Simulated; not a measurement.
# Single-point calculation, with input and output: Ga

Ga (Im-3m, 1 atom in the cell), computed with DFT, PBE, PAW with the program's default frozen-core files, scalar-relativistic, no spin polarisation.

Its volume is 0.80 times that of the source entry. It belongs to a series of runs on one base structure; here: volume scaled by 0.797, to set the pressure. Figures and captions count atoms from 1; the log counts them from 0 in places.

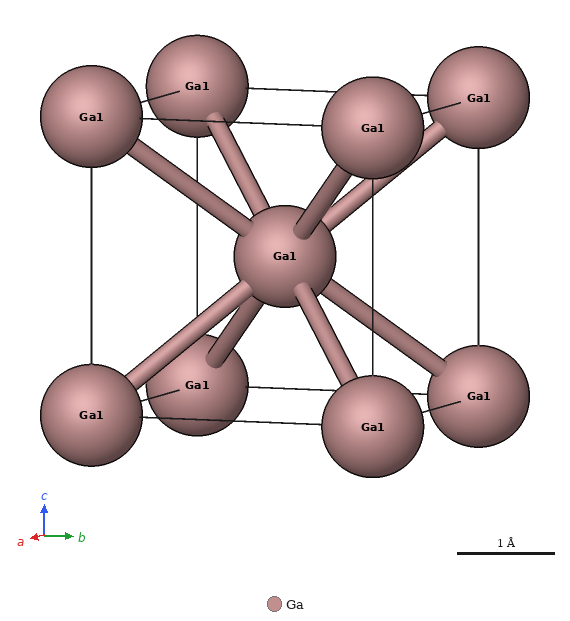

Figure 1. The structure as given in the input (ball-and-stick view of the cell 2 times as large as that of the calculation, set on its symmetry axes, seen slightly off an axis; atoms are numbered from 1 in the order of the input). Near neighbours in the crystal (not all of them lie inside the picture): Ga has 8 Ga at 2.71 Å.

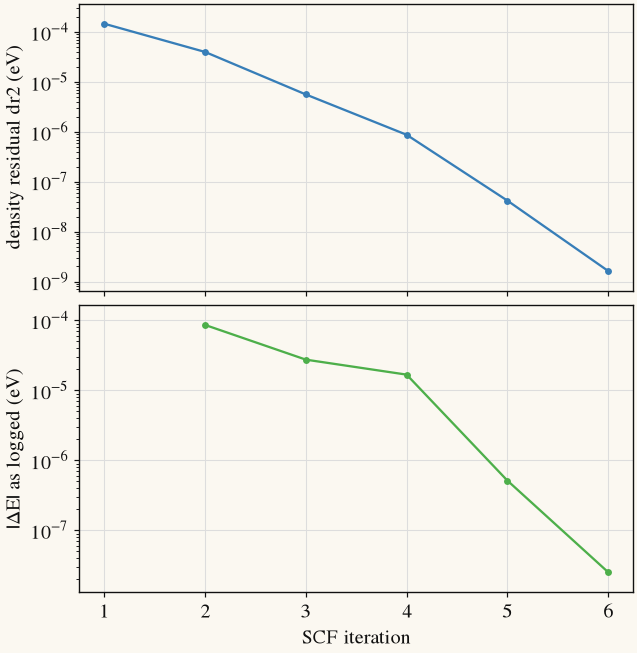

Figure 2. Convergence of the self-consistent field: density residual dr2 and size of the energy change against the SCF iteration. The residual falls at every step.

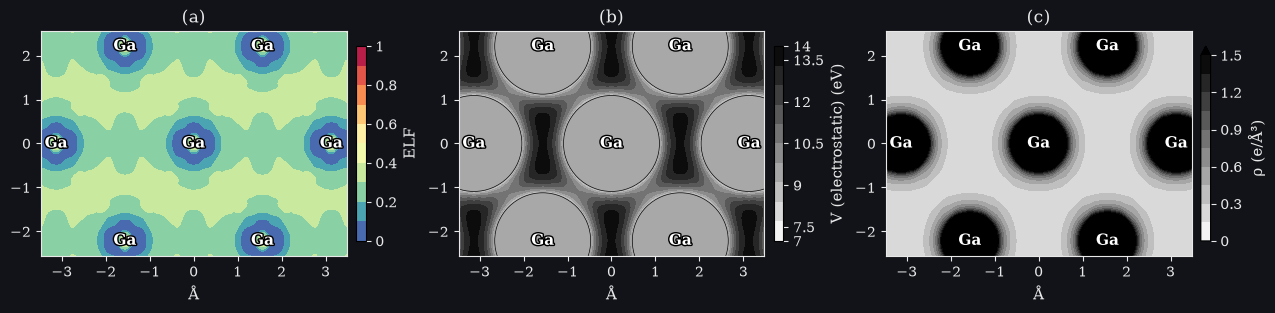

Figure 3. (a) ELF; (b) electrostatic potential energy of an electron; (c) valence charge density (pseudo) on the (101) plane of the conventional cell. Grey discs, where drawn, cover atomic cores. Atoms in the plane: Ga. Away from the nuclei the density in this plane falls to 0.16 e/Å³ at its lowest. The strong features right at Ga lie inside the PAW spheres (semicore, d or f shells) and say nothing about bonding. Outside the cores the potential energy rises away from the atoms and is highest about 1.6 Å from the nearest atoms; outside the discs it spans about 6 eV, and its zero is arbitrary. The fields are those of the smooth PAW valence density.

The input that produced these results follows, with the program's output.

## Input
```yaml
crystal:
  lattice:
    - [-1.5644294753, 1.5644294753, 1.5644294753]
    - [1.5644294753, -1.5644294753, 1.5644294753]
    - [1.5644294753, 1.5644294753, -1.5644294753]
  atoms:
    - { symbol: Ga, position: [0.0, 0.0, 0.0] }
kpoints:
  mp_grid: { grid: [17, 17, 17] }
scf:
  occupations: { method: fermi_dirac, width: 0.08 }
hamiltonian:
  xc: pbe
  pseudopotentials: { kind: paw }
output:
  forces: true
  stress: true
  eigenvalues: true
  write_density: true
  write_potential: true
  elf: true
  volumetric_format: npy
```

Run as:
```bash
dft run input.yaml --threads 1 --pin off --max-ram 3584MiB --backend cpu --events-out ev --progress --plain --runs-dir out
```

## Log
```
Engine: dft, aarch64-unknown-linux-gnu
Pseudopotentials: kind: paw
Pseudopotential: Ga, paw, valence charge 13, recommended cutoff 420 eV (normal), Ga.paw
Functional definition: PBE
  parameter kappa = 0.804
  parameter beta = 0.06672455060314922
  exchange = pbe_x(kappa = kappa, mu = beta*pi^2/3)
  correlation = pbe_c(beta = beta)
Crystal: 1 atoms, lattice volume = 15.315 Å³
Basis set: ecut = 420 eV, 321 PW (Γ), exchange–correlation on 40×40×40 points (8 copies of the dense FFT grid, shifted against one another)
Bands: 11, of which v1, the nominal top of the filled ones, is band 7 counted from 1 (6 counted from 0)
Symmetry: 48 space group operations
Space group: Im-3m (ITA 229), of the structure as read, at distance tolerance 2.5e-5 Å
k-points: 165 of 4913
Non-local potential: Ga, projectors of the file, l = 0: 2, l = 1: 2, l = 2: 3, l = 3: 1
PAW form: soft (Blöchl's): semilocal exchange-correlation on the pseudo side does not see the compensation charge
PAW one-centre angular grid: Ga, 590 points (default); XC on 64 Gauss nodes
Initial density: superposition of atomic densities (neutral atoms: chi_scale 0, normalization atom), corrected by the library's trained network
Initial wavefunctions: pseudopotential atomic-orbital guess
Functional: x = pbe(κ = 0.804, μ = 0.2195149727645171), c = pbe(β = 0.06672455060314922)
SCF iter   1: F=—  HF=-3782.801897 eV  |F-HF|=—  |Δ(HF+E_count)|=         —  Δρ=1.23e-3  dr2=1.46e-4  ethr=1.77e-3  ⟨swp⟩=5.0  Hψ=10551  notcnv=0
preconditioner: auto → none  [metal: Δε(μ)=0.010 eV  Ē_g=23.277 eV  σ=0.080 eV  W_gap=0.03  n_scr=0 (ndim 8)  ℏωp=34.2 eV  f_vac=0.000  D(μ)=0.45/eV (n_scr^D=0)]
SCF iter   2: F=—  HF=-3782.801811 eV  |F-HF|=—  |Δ(HF+E_count)|=   8.61e-5  Δρ=9.09e-4  dr2=3.97e-5  ethr=1.12e-6  ⟨swp⟩=2.0  Hψ=4179  notcnv=0
SCF iter   3: F=—  HF=-3782.801783 eV  |F-HF|=—  |Δ(HF+E_count)|=   2.75e-5  Δρ=4.42e-4  dr2=5.59e-6  ethr=3.05e-7  ⟨swp⟩=2.0  Hψ=2592  notcnv=0  defer=3
SCF iter   4: F=—  HF=-3782.801800 eV  |F-HF|=—  |Δ(HF+E_count)|=   1.68e-5  Δρ=9.36e-5  dr2=8.71e-7  ethr=4.30e-8  ⟨swp⟩=2.0  Hψ=2841  notcnv=0  defer=3
iter 5 did not close the SCF: its close was put off for the readings that it lacked (scf_convergence_deferred on its scf_iter line)
SCF iter   5: F=-3782.801799 eV  HF=-3782.801799 eV  |F-HF|=8.51e-8  |Δ(HF+E_count)|=   5.15e-7  Δρ=2.04e-5  dr2=4.18e-8  ethr=6.70e-9  ⟨swp⟩=2.0  Hψ=2737  notcnv=0  defer=3
SCF iter   6: F=-3782.801799 eV  HF=-3782.801799 eV  |F-HF|=2.75e-9  |Δ(HF+E_count)|=   2.53e-8  Δρ=4.22e-6  dr2=1.63e-9  ethr=3.21e-10  ⟨swp⟩=5.3  Hψ=9417  notcnv=0
SCF 1 converged in 6 iterations: F = -3782.801799 eV  dr2 = 1.63e-9
  greatest PAW one-centre occupation: 0.994 electrons in one spin orbital (limit 2), on the Ga atom at site 0 (counted from 0), in its partial waves of l = 2
SCF converged after 6 iterations
Free energy (F): -3782.801799 eV
Harris-Foulkes:  -3782.801799 eV  (|F-HF|=2.75e-9)
Internal energy: -3782.792602 eV  (E = F + TS)
E sigma→0 (E₀):  -3782.797201 eV
Entropy (-TS):   -0.009197 eV (-9.197 meV/atom)
Fermi energy:    12.899179 eV
--- Per-component energies (eV) ---
  E_band       = 1.545687
  E_kinetic    = 117.264408
  E_local      = -1629.070259  (includes V_loc(G=0)·N_el)
  E_nonlocal   = 422.173585
  E_hartree    = 778.015634
  E_xc         = -70.892352
  E_vxc        = -60.171402  (∫ρ·V_xc dr)
  E_paw        = -1985.035896  (= ΣΔE_a)
  E_vpaw       = -404.679565  (= ΣTr[D̂ρ^β])
  E_aug_tail   = -0.000083  (compensation charges beyond the density's cutoff)
  E_ewald      = -1415.247638
  E_smearing   = -0.009197  (= −TS)
  E_closure    = -0.000000  (closes the sum)
  Σ components = -3782.801799   (vs F -3782.801799, Δ=0.00e0)
--- Forces (eV/Å), atoms counted from 1 ---
  atom   1  Ga    -0.00000000    -0.00000000     0.00000000
  max |Σ_I F_I| component: 8.63e-32 eV/Å
--- Stress (GPa, compression-positive) ---
       19.032675       0.000000       0.000000
        0.000000      19.032675      -0.000000
        0.000000      -0.000000      19.032675
  P = ⅓ Tr σ = 19.0327 GPa (190.327 kbar)
--- Band table (eV; the first three rows and the last of 165) ---
  k-point 0: bands = ["-2.3432", "-2.3432", "-2.3432", "-2.0391", "-2.0391", "0.0520", "28.2176", "28.2176", "28.2176", "31.9299", "31.9299"]
  k-point 1: bands = ["-2.3482", "-2.3404", "-2.3272", "-2.0442", "-2.0390", "0.1614", "26.9593", "27.5032", "27.9369", "30.3339", "30.4471"]
  k-point 2: bands = ["-2.3627", "-2.3361", "-2.2813", "-2.0578", "-2.0387", "0.4928", "24.3129", "26.1927", "27.1703", "29.1594", "29.3271"]
  k-point 164: bands = ["-2.5444", "-2.5409", "-1.9002", "-1.9002", "-1.8973", "13.6961", "14.5781", "14.5781", "16.6457", "18.8848", "19.3946"]
```

## File rho_z.tsv
```
# z_ang	rho[e/angstrom^3]
# format = dft-planar-average/11
# lattice	-1.564429475	1.564429475	1.564429475
# lattice	1.564429475	-1.564429475	1.564429475
# lattice	1.564429475	1.564429475	-1.564429475
# sites	1
# site	31	0.000000000	0.000000000	0.000000000
0.000000	2.555504e0
0.135484	2.285047e0
0.270967	1.665211e0
0.406451	1.053571e0
0.541934	6.457706e-1
0.677418	4.292987e-1
0.812901	3.217917e-1
0.948385	2.638278e-1
1.083869	2.302323e-1
1.219352	2.123534e-1
1.354836	2.066813e-1
1.490319	2.123534e-1
1.625803	2.302323e-1
1.761286	2.638278e-1
1.896770	3.217917e-1
2.032254	4.292987e-1
2.167737	6.457706e-1
2.303221	1.053571e0
2.438704	1.665211e0
2.574188	2.285047e0
```

## File v_z.tsv
```
# z_ang	v_es[eV]	v_tot[eV]
# format = dft-planar-average/11
# xc	pbe
# density_cutoff_ev	1680
# datasets	Ga=:simpson_from_first_knot:soft
# lattice	-1.564429475	1.564429475	1.564429475
# lattice	1.564429475	-1.564429475	1.564429475
# lattice	1.564429475	1.564429475	-1.564429475
# sites	1
# site	31	0.000000000	0.000000000	0.000000000
0.000000	2.911336e0	-9.902487e0
0.135484	3.050117e0	-9.689791e0
0.270967	3.466466e0	-9.049585e0
0.406451	4.157103e0	-7.990055e0
0.541934	5.116183e0	-6.538832e0
0.677418	6.333385e0	-4.761233e0
0.812901	7.770044e0	-2.792463e0
0.948385	9.289450e0	-8.483002e-1
1.083869	1.062052e1	7.821634e-1
1.219352	1.146436e1	1.805233e0
1.354836	1.172776e1	2.128332e0
1.490319	1.146436e1	1.805233e0
1.625803	1.062052e1	7.821634e-1
1.761286	9.289450e0	-8.483002e-1
1.896770	7.770044e0	-2.792463e0
2.032254	6.333385e0	-4.761233e0
2.167737	5.116183e0	-6.538832e0
2.303221	4.157103e0	-7.990055e0
2.438704	3.466466e0	-9.049585e0
2.574188	3.050117e0	-9.689791e0
```

## Summary

- outcome: converged
- space group (tolerance 0.01 Å): Im-3m (229)
- electrons treated: 13
- free energy: −3782.8018 eV
- Fermi energy: 12.899 eV
- pressure: 19.03 GPa
- largest force (length of the vector): under 0.001 eV/Å
- hardware: 1 thread of Arm Neoverse V1, 24 GiB of memory available, shared host
- wall time: 2.9 s
- peak memory: 0.29 GiB

## Notes

The cell is under a pressure of 19.0 GPa at this level, so it is not at its equilibrium volume.
